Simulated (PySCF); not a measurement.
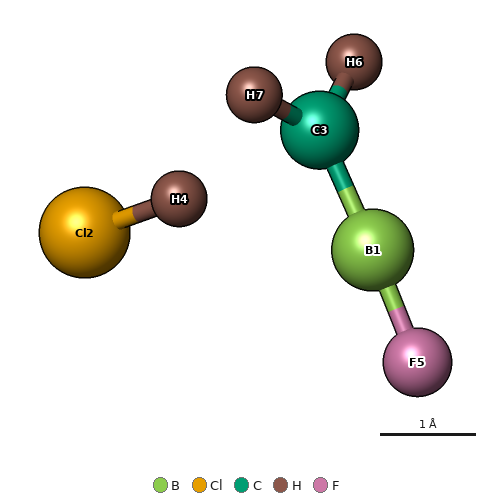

Fig. 1: The structure as given in the input (ball-and-stick view, seen at a tilt; atoms are numbered from 1 in the order of the input).

# Frequency calculation, with input and output: CH3BClF

- system: CH3BClF
- method: RKS PBE0-D4/def2-TZVP, density fitting (PySCF 2.14.0)

The geometry is the product side of a reaction. The reaction was set up to form Cl2–H4 and to break B1–Cl2 and C3–H4 (atoms counted from 1 in the order of the input); sticks are drawn by distance alone. The geometry comes from this level: PBE0-D4/def2-TZVP.

**Log**
```
Vibrations: 41.67 147.08 201.62 322.30 422.34 508.97 597.80 685.28 773.97 947.09 1333.67 1832.75 2495.33 3173.09 3255.29 cm⁻¹, zero-point energy 1.037639 eV
Total energy -16994.899884 eV, <S^2> 0.0000
```

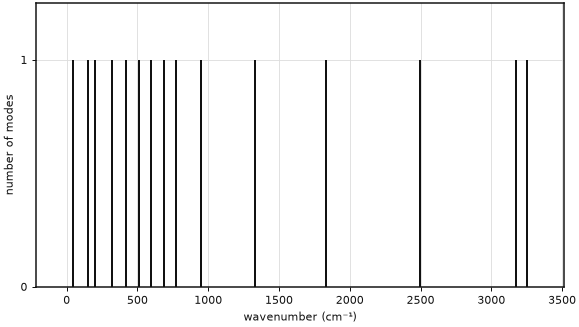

Fig. 2: Harmonic vibrational wavenumbers from the force constants; neighbouring modes closer than 15 cm⁻¹ are counted in one stick. 15 modes from 42 to 3255 cm⁻¹, none imaginary.

The run was set up as follows.

**Input**
```python
import json, numpy as np
from pyscf import gto, scf, dft, mp, cc
EV, BOHR = 27.211386245988, 0.529177210903
mol = gto.M(atom="""
B -1.140297 -0.312481 0.393699
Cl 1.826668 -0.893182 -1.733414
C -0.162583 0.662583 0.485837
H 1.001647 -0.338268 -0.871837
F -2.007789 -1.236985 0.270560
H 0.585626 0.636219 1.269464
H -0.216262 1.568735 -0.106480
""", basis="def2-tzvp", charge=0, spin=0, max_memory=8670, verbose=0)
def mean_field(mol, dm=None):
    mf = dft.RKS(mol, xc="pbe0").density_fit()
    mf.conv_tol = 1e-9; mf.grids.level = 4
    mf.kernel(dm0=dm)
    if not mf.converged: mf = mf.newton().run(mf.mo_coeff, mf.mo_occ)
    assert mf.converged
    return mf
def d4(mol):
    from pyscf.dispersion.dftd4 import DFTD4Dispersion
    real = gto.M(atom=[(mol.atom_pure_symbol(i), mol.atom_coord(i)) for i in range(7)], unit='B', charge=mol.charge, spin=None, basis='def2-svp', verbose=0)
    r = DFTD4Dispersion(real, xc="pbe0", atm=True).get_dispersion(grad=True); return r["energy"], r["gradient"]
def energy_and_gradient(mol, dm=None):
    mf = mean_field(mol, dm); e, g = d4(mol)
    return mf, (mf.e_tot + e) * EV, (mf.nuc_grad_method().kernel()[:7] + g) * EV / BOHR
out = {}
from pyscf.hessian import thermo
mf = mean_field(mol); n = mol.natm; h = mf.Hessian().kernel(); x0 = mol.atom_coords()
for i in range(n):
    for a in range(3):
        g = []
        for s in (1, -1):
            x = x0.copy(); x[i, a] += s * 0.005; g.append(d4(mol.set_geom_(x, unit='B', inplace=False))[1])
        h[i, :, a, :] += (g[0] - g[1]) / 0.01
for i in range(n): h[i, i] -= h[i].sum(0)  # translational sum rule: the analytic Hessian lacks the grid's response
w = thermo.harmonic_analysis(mol, h, imaginary_freq=False)['freq_wavenumber']; r = w[w > 0] * 1.239842e-4; T = [298.15, 498.15, 698.15, 898.15]
print("Vibrations: " + " ".join(f"{a:.2f}" for a in w) + f" cm⁻¹, zero-point energy {r.sum() / 2:.6f} eV")
A = [r.sum() / 2 + 8.617333e-5 * t * np.log(1 - np.exp(-r / 8.617333e-5 / t)).sum() for t in T]
out.update(energy=(mf.e_tot + d4(mol)[0]) * EV, converged=True, hessian=(h.transpose(0, 2, 1, 3).reshape(3 * n, -1) * EV / BOHR**2).round(5).tolist(), temperatures=T, free_energy=A)
out['s2'] = mf.spin_square()[0]; out['nelec'] = mol.nelec
print(f"Total energy {out['energy']:.6f} eV, <S^2> {out['s2']:.4f}")
json.dump(out, open("out.json", "w"), default=float)
```

Command:
```bash
OMP_NUM_THREADS=4 python run.py
```

**Results in brief**

- outcome: converged
- total energy: −16994.8999 eV
- hardware: 4 threads of Arm Neoverse V1, 23 GiB of memory available, shared host
- wall time: 2.4 min (CPU time 8.7 min)
- peak memory: 2 GiB
